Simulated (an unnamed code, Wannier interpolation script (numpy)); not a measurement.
## honeycomb GaSb sheet capped with F on both sides: intrinsic spin Hall effect

How well does honeycomb GaSb sheet capped with F on both sides turn a charge current into a spin current?

Main program and level: unnamed code; PBE, plane waves, spinors with spin–orbit coupling; Wannier interpolation.

**1. Starting point**

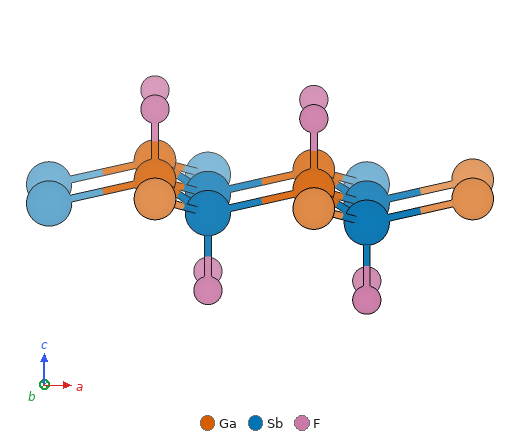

Start, viewed nearly edge on; gallium orange, antimony blue, fluorine pink. 2×2×1 cells are drawn. Some periodic images of atoms are drawn too.

The cell holds 4 atoms: 1 Ga, 1 Sb and 2 F. Cell: a = 4.620 Å, b = 4.620 Å, c = 17.350 Å, α = 90.0°, β = 90.0°, γ = 120.0°. own sheet built from covalent radii, 13 A of vacuum; start for a relaxation. Vacuum lies along c.

 

**2. Coarse relaxation**

The built sheet is only a guess, so atoms and in-plane cell are relaxed first, cheaply: no spin–orbit coupling and a coarse mesh. The height of the cell is held.

Input file input.yaml:

```yaml
crystal:
  lattice:
    - [4.619559, 0.0, 0.0]
    - [-2.309779, 4.000655, 0.0]
    - [0.0, 0.0, 17.35]
  atoms:
    - { symbol: Ga, position: [0.33333333, 0.66666667, 0.51974063] }
    - { symbol: Sb, position: [0.66666667, 0.33333333, 0.4851585] }
    - { symbol: F, position: [0.33333333, 0.66666667, 0.62291066] }
    - { symbol: F, position: [0.66666667, 0.33333333, 0.3721902] }
kpoints:
  mp_grid: { grid: [4, 4, 1] }
scf:
  occupations: { method: fermi_dirac, width: 0.05 }
  max_iter: 100
hamiltonian:
  xc: pbe
relax:
  adjacent_minimum: "off"
  f_tol: 0.05
  max_steps: 40
  cell: { fix: [c, alpha, beta] }
```

Command:

```sh
dft run input.yaml --threads 4 --pin off --max-ram 10240MiB --backend cpu --events-out ev --progress --plain --runs-dir out
```

Numbers of over 12 decimals in the logs are rounded to 6 here.

The program printed:

```text
Engine: dft, aarch64-unknown-linux-gnu
Pseudopotentials: kind: paw
Pseudopotential: Ga, paw, valence charge 13, recommended cutoff 420 eV (normal), Ga.paw
Pseudopotential: Sb, paw, valence charge 15, recommended cutoff 420 eV (normal), Sb.paw
Pseudopotential: F, paw, valence charge 7, recommended cutoff 420 eV (normal), F.paw
Functional definition: PBE
  parameter kappa = 0.804
[...]
cell:  # Å, volume = 321.6594 Å³
    - [4.626825, -2.89129206923462e-7, 0]
    - [-2.313412, 4.006948, 0]
    - [0, 0, 17.35]
  atoms:
    - { symbol: Ga, position: [0.333333, 0.666667, 0.518936] }
    - { symbol: Sb, position: [0.666667, 0.333333, 0.485351] }
    - { symbol: F, position: [0.333333, 0.666667, 0.622118] }
    - { symbol: F, position: [0.666667, 0.333333, 0.373595] }
[key lines of the parts left out:]
SCF converged after 7 iterations
Free energy (F): -11884.051636 eV
Fermi energy:    -3.903402 eV
P = ⅓ Tr σ = 0.0113 GPa (0.113 kbar)
```

Elapsed: 3 s, on 4 threads of Arm Neoverse V2, shared host; peak memory 0.54 GiB; 9.3 s of CPU time.

Step by step:

| step | energy less that of the first step (eV) | largest force component (eV/Å) | pressure (GPa) | volume (Å³) |
| --- | --- | --- | --- | --- |
| 1 | 0.0000 | 0.4541 | -0.15 | 320.65 |
| 2 | -0.0028 | 0.1496 | 0.08 | 321.44 |
| 3 | -0.0048 | 0.0251 | 0.01 | 321.66 |
| 4* | -0.0053 | 0.0250 | 0.01 | 321.66 |

Relaxation steps marked * repeat the geometry before them on a plane-wave basis chosen anew for their cell, so energy and pressure can jump there.

The run keeps the 6 symmetry operations that it works with, so distortions that break them were not tested.

| cell as run | before | after | change |
| --- | --- | --- | --- |
| a (Å) | 4.620 | 4.627 | +0.2 % |
| b (Å) | 4.620 | 4.627 | +0.2 % |

The atoms that moved most (Å, along periodic axes as changes of fractional coordinates times the final cell, across vacuum about the mean position):

| atom | dx | dy | dz | length |
| --- | --- | --- | --- | --- |
| F4 | 0.000 | 0.000 | 0.024 | 0.024 |
| Ga1 | 0.000 | 0.000 | -0.014 | 0.014 |
| F3 | 0.000 | 0.000 | -0.014 | 0.014 |

**3. Relaxation**

A finer mesh and a tighter force limit carry the relaxation on; a new start also renews the basis for the changed cell.

Input file input.yaml:

```yaml
crystal:
  lattice:
    - [4.6268250847, -2.891e-07, 0.0]
    - [-2.313412292, 4.0069482068, 0.0]
    - [0.0, 0.0, 17.35]
  atoms:
    - { symbol: Ga, position: [0.3333333333, 0.6666666667, 0.5189358443] }
    - { symbol: Sb, position: [0.6666666667, 0.3333333333, 0.4853511269] }
    - { symbol: F, position: [0.3333333333, 0.6666666667, 0.6221178015] }
    - { symbol: F, position: [0.6666666667, 0.3333333333, 0.3735952173] }
kpoints:
  mp_grid: { grid: [6, 6, 1] }
scf:
  occupations: { method: fermi_dirac, width: 0.05 }
  max_iter: 100
hamiltonian:
  xc: pbe
relax:
  adjacent_minimum: "off"
  f_tol: 0.01
  max_steps: 60
  cell: { fix: [c, alpha, beta] }
```

The program printed:

```text
[...]
Crystal: 4 atoms, lattice volume = 321.659 Å³
Basis set: ecut = 420 eV, 6339 PW (Γ), exchange–correlation on 64×64×240 points (8 copies of the dense FFT grid, shifted against one another)
Bands: 26, of which v1, the nominal top of the filled ones, is band 21 counted from 1 (20 counted from 0)
Symmetry: 6 space group operations
[...]
k-points: 7 of 36 (time reversal used)
[...]
--- Relaxed structure (4 steps of the walk, 3 accepted, 1 SCFs on fresh bases) ---
[...]
cell:  # Å, volume = 320.1266 Å³
    - [4.615788, -2.8840002955582383e-7, 0]
    - [-2.307894, 3.997390, 0]
    - [0, 0, 17.35]
  atoms:
    - { symbol: Ga, position: [0.333333, 0.666667, 0.519437] }
    - { symbol: Sb, position: [0.666667, 0.333333, 0.484835] }
    - { symbol: F, position: [0.333333, 0.666667, 0.622552] }
    - { symbol: F, position: [0.666667, 0.333333, 0.373176] }
[key lines of the parts left out:]
SCF converged after 6 iterations
Free energy (F): -11884.128984 eV
Fermi energy:    -3.871958 eV
P = ⅓ Tr σ = -0.0073 GPa (-0.073 kbar)
```

Elapsed: 5.2 s, on 4 threads; peak memory 0.58 GiB; 19 s of CPU time.

Step by step:

| step | energy less that of the first step (eV) | largest force component (eV/Å) | pressure (GPa) | volume (Å³) |
| --- | --- | --- | --- | --- |
| 1 | 0.0000 | 0.0582 | -0.02 | 321.66 |
| 2 | 0.0001 | 0.0622 | -0.07 | 320.38 |
| 3 | -0.0010 | 0.0132 | -0.02 | 320.65 |
| 4 | -0.0013 | 0.0056 | 0.00 | 320.13 |
| 5* | -0.0004 | 0.0055 | -0.01 | 320.13 |

Relaxation steps marked * repeat the geometry before them on a plane-wave basis chosen anew for their cell, so energy and pressure can jump there. Relaxation step 2 was tried and not accepted.

The run keeps the 6 symmetry operations that it works with, so distortions that break them were not tested.

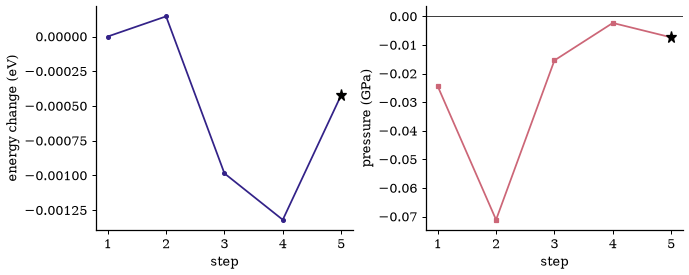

Energy and pressure along the relaxation. Stars mark steps on a basis chosen anew.

| cell as run | before | after | change |
| --- | --- | --- | --- |
| a (Å) | 4.627 | 4.616 | -0.2 % |
| b (Å) | 4.627 | 4.616 | -0.2 % |

Final coordinates:

```cif
data_structure
_symmetry_space_group_name_H-M 'P 1'
_symmetry_Int_Tables_number 1
_cell_length_a 4.6158
_cell_length_b 4.6158
_cell_length_c 17.3500
_cell_angle_alpha 90.000
_cell_angle_beta 90.000
_cell_angle_gamma 120.000
_cell_volume 320.13
loop_
_atom_site_label
_atom_site_type_symbol
_atom_site_fract_x
_atom_site_fract_y
_atom_site_fract_z
_atom_site_occupancy
Ga1 Ga 0.33333 0.66667 0.51944 1
Sb2 Sb 0.66667 0.33333 0.48484 1
F3 F 0.33333 0.66667 0.62255 1
F4 F 0.66667 0.33333 0.37318 1
```

**4. Self-consistent run**

Without spin–orbit coupling the spin Hall conductivity of a non-magnetic crystal vanishes, so the run uses two-component states. It also sets the energy scale for the windows of the Wannier step. A path through the zone is solved too, as a test for the model.

Input file input.yaml:

```yaml
crystal:
  lattice:
    - [4.6157880021, -2.884e-07, 0.0]
    - [-2.3078937513, 3.9973898125, 0.0]
    - [0.0, 0.0, 17.35]
  atoms:
    - { symbol: Ga, position: [0.3333333333, 0.6666666667, 0.5194371909] }
    - { symbol: Sb, position: [0.6666666667, 0.3333333333, 0.4848351988] }
    - { symbol: F, position: [0.3333333333, 0.6666666667, 0.6225516594] }
    - { symbol: F, position: [0.6666666667, 0.3333333333, 0.3731759409] }
kpoints:
  mp_grid: { grid: [5, 5, 1] }
  band_path:
    path:
      - [0.0, 0.0, 0.0]
      - [0.5, 0.0, 0.0]
      - [0.3333333333, 0.3333333333, 0.0]
      - [0.0, 0.0, 0.0]
    npoints: 15
scf:
  occupations: { method: fermi_dirac, width: 0.05 }
  n_extra_bands: 12
  max_iter: 120
hamiltonian:
  xc: pbe
magnetization:
  noncollinear: true
  spin_orbit: true
output:
  write_bands: true
  eigenvalues: true
checkpoint:
  write: ck
```

The program printed:

```text
[...]
non-collinear run that drives no moment, with spin-orbit: no starting moment large enough to seed its density (crystal.atoms[].spin), no starting occupations that ask for one, no magnetisation constraint and no magnetic field, so the semilocal B_xc is pinned to zero
Crystal: 4 atoms, lattice volume = 320.127 Å³
Basis set: ecut = 420 eV, 6291 PW (Γ)
Bands: 54, of which v1, the nominal top of the filled ones, is band 42 counted from 1 (41 counted from 0)
Symmetry: 6 space group operations + 6 with time reversal
[...]
k-points: 5 of 25 (time reversal used)
Projection manifold: j_resolved (fully-relativistic pseudo-atomic orbitals)
[...]
SCF iter   1: F=—  HF=-11888.736508 eV  |F-HF|=—  |Δ(HF+E_count)|=         —  Δρ=4.56e-2  dr2=7.18e0  dr2_m=0.00e0 (ungated)  ethr=3.10e-3  |M|=0.00e0 ∫|m|=0.00e0 μB  |m|>n=0.0e0 m-floor=0.0e0 τ_xc=0.0e0  β_m=1.00  ⟨swp⟩=11.6  Hψ=1695  notcnv=0  defer=5
[...]
spin=Noncollinear: LDOS preconditioning applied to the charge; magnetization (m_x, m_y, m_z) channels mix plain (no charge-response kernel on spin).
SCF iter   2: F=—  HF=-11891.439783 eV  |F-HF|=—  |Δ(HF+E_count)|=    2.70e0  Δρ=9.96e-2  dr2=2.63e1  dr2_m=0.00e0 (ungated)  ethr=3.10e-3  |M|=0.00e0 ∫|m|=0.00e0 μB  |m|>n=0.0e0 m-floor=0.0e0 τ_xc=0.0e0  β_m=0.58  ⟨swp⟩=5.0  Hψ=843  notcnv=0  defer=30  recentre
[...]
SCF iter  10: F=-11886.605410 eV  HF=-11886.605410 eV  |F-HF|=1.16e-8  |Δ(HF+E_count)|=   1.03e-7  Δρ=3.67e-6  dr2=5.27e-8  dr2_m=0.00e0 (ungated)  ethr=2.38e-10  |M|=0.00e0 ∫|m|=0.00e0 μB  |m|>n=0.0e0 m-floor=0.0e0 τ_xc=0.0e0  ⟨swp⟩=14.6  Hψ=1319  notcnv=0
SCF 1 converged in 10 iterations: F = -11886.605410 eV  dr2 = 5.27e-8
[...]
NSCF: frozen V_eff on 46 k-points
SCF converged after 10 iterations
Magnetization: |M| = 0.0000 μB,  M = (+0.0000, +0.0000, +0.0000) μB
Absolute magnetization: 0.0000 μB (∫|m|)
  site 0: m = (+0.0000, +0.0000, +0.0000) μB, |m| = 0.0000 μB  (R = 0.74 Å)
  site 1: m = (+0.0000, +0.0000, +0.0000) μB, |m| = 0.0000 μB  (R = 0.80 Å)
  site 2: m = (+0.0000, +0.0000, +0.0000) μB, |m| = 0.0000 μB  (R = 0.74 Å)
  site 3: m = (+0.0000, +0.0000, +0.0000) μB, |m| = 0.0000 μB  (R = 0.80 Å)
Free energy (F): -11886.605410 eV
[...]
Internal energy: -11886.599866 eV  (E = F + TS)
E sigma→0 (E₀):  -11886.602638 eV
Entropy (-TS):   -0.005544 eV (-1.386 meV/atom)
Fermi energy:    -3.784130 eV
[...]
--- Band table (eV; the first three rows and the last of 5) ---
  k-point 0: bands = [... 38 lower, -4.2052, -4.2052, -3.7900, -3.7900, -3.7783, -3.7783, -2.0570, -2.0570, ... 8 higher]
  k-point 1: bands = [... 38 lower, -5.8028, -5.7364, -4.3539, -4.3373, -2.3888, -2.2283, -1.6960, -1.6001, ... 8 higher]
  k-point 2: bands = [... 38 lower, -6.5524, -6.5408, -4.7584, -4.7553, -2.1744, -2.1471, -1.1575, -1.1456, ... 8 higher]
  k-point 4: bands = [... 38 lower, -6.6812, -6.6583, -5.4837, -5.3379, -1.0553, -0.9062, -0.5437, -0.4141, ... 8 higher]
```

Elapsed: 29 s, on 4 threads; peak memory 1.6 GiB; 1.9 min of CPU time.

Reading the cycles: dr2 is the Hartree energy of the density residual (eV), the measure of convergence; HF is the Harris–Foulkes estimate of the energy, which meets the free energy F at convergence.

Read from the output:

* Fermi energy: -3.784 eV
* gap, the smaller of mesh and path: 0.012 eV

The run, held to time reversal, converged; its Fermi energy lies at -3.78 eV on this program's zero.

**5. Topological invariants**

The run restarts from the converged density, follows the filled states over planes of the zone, and reads parities where the symmetry of the state allows it.

input.yaml, the sections that differ from step 4:

```yaml
kpoints:
  mp_grid: { grid: [5, 5, 1] }
checkpoint:
  read: ck
output:
  topological_invariants: true
# crystal, scf, hamiltonian, magnetization: as in step 4
```

The program printed:

```text
[...]
Crystal: 4 atoms, lattice volume = 320.127 Å³
Basis set: ecut = 420 eV, 6291 PW (Γ)
Bands: 54, of which v1, the nominal top of the filled ones, is band 42 counted from 1 (41 counted from 0)
Symmetry: 6 space group operations + 6 with time reversal
[...]
k-points: 5 of 25 (time reversal used)
[...]
--- Topological invariants of the lowest 42 bands, as many as the electrons (of this functional, at the state reached) ---
  two sampled axes: the sheet's index is ν = 1
  bands 42 and 43 are separated throughout the plane, as estimated from the states at the SCF's k-points
  smallest direct gap kept (no minimum is searched for): 0.0117 eV, known to 1.3e-3 eV, at k = (0.0000, 0.0000, 0.0000) in reciprocal vectors
  plane       ν
  k3 = 0      1
[key lines of the parts left out:]
Converged-ψ floor refinement (derivative, response, wavefunction or occupation consumer): ⟨swp⟩=7.4  Hψ=2133  notcnv=0
SCF converged after 2 iterations
Magnetization: |M| = 0.0000 μB,  M = (+0.0000, +0.0000, +0.0000) μB
Free energy (F): -11886.605410 eV
Fermi energy:    -3.783940 eV
```

The job ended after 25 s (4 threads; peak memory 1.7 GiB; 86 s of CPU time).

Planes of the zone:

| normal | place | result |
| --- | --- | --- |
| b3 | centre | ν = 1 |

The Z₂ index is 1: the filled bands are those of a quantum spin Hall system, with protected edge states across the direct gap.

**6. Wannier functions**

Hall sums need up to millions of k-points, far too many to solve directly. Wannier functions carry the Hamiltonian from a coarse mesh to any point. States in the frozen window are kept exactly on the mesh, and the wide outer window gives the s and p orbitals states to project on.

Trial orbitals: Ga 4s, Ga 4p, Ga 3d, Sb 5s, Sb 5p, Sb 4d, F 2s and F 2p (52 spinor functions). The windows are counted from the Fermi energy of the run before: outer to 12.8 eV above it, frozen to 3.0 eV.

input.yaml, the sections that differ from step 5:

```yaml
output:
  wannier:
    kmesh: [4, 4, 1]
    projections:
      - { species: Ga, l: s, shell: 4 }
      - { species: Ga, l: p, shell: 4 }
      - { species: Ga, l: d, shell: 3 }
      - { species: Sb, l: s, shell: 5 }
      - { species: Sb, l: p, shell: 5 }
      - { species: Sb, l: d, shell: 4 }
      - { species: F, l: s, shell: 2 }
      - { species: F, l: p, shell: 2 }
    seedname: w
    disentanglement:
      window: [-34.62, 8.98]
      frozen_window: [-34.62, -0.78]
      conv_tol: 1.0e-07
      mix: 1.0
    minimise: true
    conv_tol: 1.0e-05
    max_iter: 1500
    write_tb: true
# crystal, kpoints, scf, hamiltonian, magnetization, checkpoint: as in step 5
```

The program printed:

```text
[...]
Crystal: 4 atoms, lattice volume = 320.127 Å³
Basis set: ecut = 420 eV, 6291 PW (Γ)
Bands: 54, of which v1, the nominal top of the filled ones, is band 42 counted from 1 (41 counted from 0)
Symmetry: 6 space group operations + 6 with time reversal
[...]
k-points: 5 of 25 (time reversal used)
Projection manifold: j_resolved (fully-relativistic pseudo-atomic orbitals)
[...]
SCF iter   2: F=-11886.605410 eV  HF=-11886.605410 eV  |F-HF|=8.50e-8  |Δ(HF+E_count)|=   5.81e-8  Δρ=5.87e-6  dr2=8.79e-8  dr2_m=0.00e0 (ungated)  ethr=1.34e-10  |M|=0.00e0 ∫|m|=0.00e0 μB  |m|>n=0.0e0 m-floor=0.0e0 τ_xc=0.0e0  ⟨swp⟩=9.4  Hψ=1159  notcnv=0
SCF 1 converged in 2 iterations: F = -11886.605410 eV  dr2 = 8.79e-8
[...]
WARN: eigensolver did not converge (k=5): 6 band(s) unlocked after 20 sweeps at ethr=1.65e-12 eV (storage-precision floor; scheduled 1.00e-12 eV) (lowest unlocked band 53, counted from 0; max residual 7.79e-4 eV among the unlocked bands, 7.79e-4 eV over every band; other slots of this pass that fall short are told together in one closing line; warning suppressed until the next SCF loop or pass starts)
the Wannier pass solved 6 of the 16 points of its mesh, and has the states at the others by symmetry: states obtained by the crystal's operations at points that were solved too leave a residual of 2.28e-13 eV (read by the count's bands and the next), within 6.67e-6 eV
[...]
SCF converged after 2 iterations
Magnetization: |M| = 0.0000 μB,  M = (+0.0000, +0.0000, +0.0000) μB
Absolute magnetization: 0.0000 μB (∫|m|)
  site 0: m = (+0.0000, +0.0000, +0.0000) μB, |m| = 0.0000 μB  (R = 0.74 Å)
  site 1: m = (+0.0000, +0.0000, +0.0000) μB, |m| = 0.0000 μB  (R = 0.80 Å)
  site 2: m = (+0.0000, +0.0000, +0.0000) μB, |m| = 0.0000 μB  (R = 0.74 Å)
  site 3: m = (+0.0000, +0.0000, +0.0000) μB, |m| = 0.0000 μB  (R = 0.80 Å)
Free energy (F): -11886.605410 eV
[...]
Internal energy: -11886.599866 eV  (E = F + TS)
E sigma→0 (E₀):  -11886.602638 eV
Entropy (-TS):   -0.005544 eV (-1.386 meV/atom)
Fermi energy:    -3.783940 eV
[...]
--- Band table (eV; the first three rows and the last of 5) ---
  k-point 0: bands = [... 38 lower, -4.2050, -4.2050, -3.7898, -3.7898, -3.7781, -3.7781, -2.0569, -2.0569, ... 8 higher]
  k-point 1: bands = [... 38 lower, -5.8028, -5.7363, -4.3537, -4.3371, -2.3886, -2.2282, -1.6959, -1.6000, ... 8 higher]
  k-point 2: bands = [... 38 lower, -6.5525, -6.5408, -4.7583, -4.7552, -2.1742, -2.1469, -1.1574, -1.1455, ... 8 higher]
  k-point 4: bands = [... 38 lower, -6.6812, -6.6584, -5.4836, -5.3378, -1.0552, -0.9062, -0.5436, -0.4139, ... 8 higher]
Wannier search: line search 1 of at most 1500: gauge-dependent spread (as the search counts it) 14.8609590 Å², largest recent change 4.8e0 Å² and fall left 6.3e-2 Å² against conv_tol 1.0e-5 Å², 0 stops escaped
WARN: <dir> 600 periodic images of 576 elements of H(R) lie 4.88e-4 to 1.95e-3 Å beyond their element's nearest image, near the 9.77e-4 Å window within which an element is shared among its images; whether they share it moves the interpolated H(k) by 4.2e-2 eV (Frobenius norm, root mean square over the Brillouin zone); at the model's own mesh points H(k) does not change
```

Run time: 31 s. Hardware: 4 threads; peak memory 1.7 GiB; 2 min of CPU time.

Read from the output:

- gauge-invariant spread: 35.54 Å²
- total spread: 40.82 Å²
- line searches of the spread: 37
- subspace iterations: 48
- mean miss of frozen states between mesh points: 0.003078 eV

The run warns that some states missed the solver's threshold; the test on the path below shows whether that reached the model.

(Continued in part 2 of 2.)

[Logs and program files are shortened in this print: banners, set-up blocks, solver, clock and traceback lines can be left out without a mark of their own.]

[Logs are printed without paths, hosts, clocks, repeated set-up lines and the standing remarks that a program may print on its own settings, such as how far it seeks lower states.]

[Hosts, paths, dates, database ids (printed as entryN), source tags and the programs' standing remarks are cut or masked in the printed files.]

[Where a cell is said to come from a database of computed structures, the database is the Materials Project.]

[Lattice constants of own cells that a recipe calls measured were typed without a cited source.]
